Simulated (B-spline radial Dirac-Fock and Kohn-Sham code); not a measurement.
Atomic Bh. The calculation used Dirac partial waves in the static Dirac–Fock field with Furness–McCarthy exchange, no polarisation or absorption (a radial B-spline solver).

Predict the main features of the following plot. A map of the Sherman function for elastic electron scattering over angle and energy (one row an energy, not to scale).

The largest polarisation on this grid is S = 1.0 at 300 eV and 50°. At the highest energy, 300 keV, the extreme is −0.70 near 140°. The model is rough under about 200 eV.

The result:

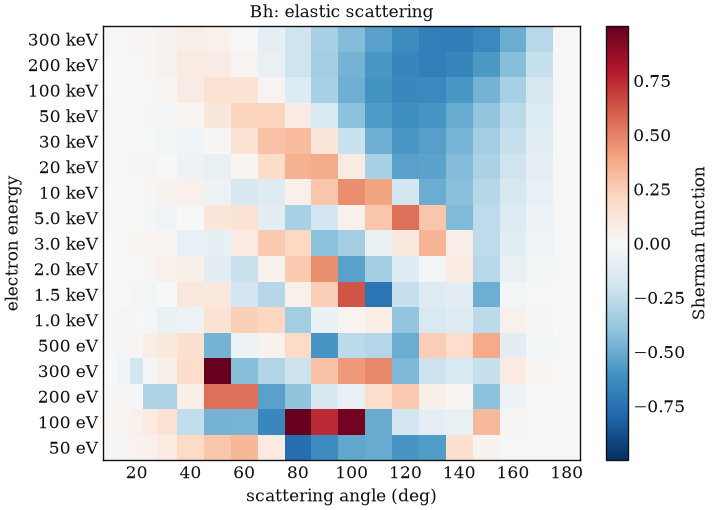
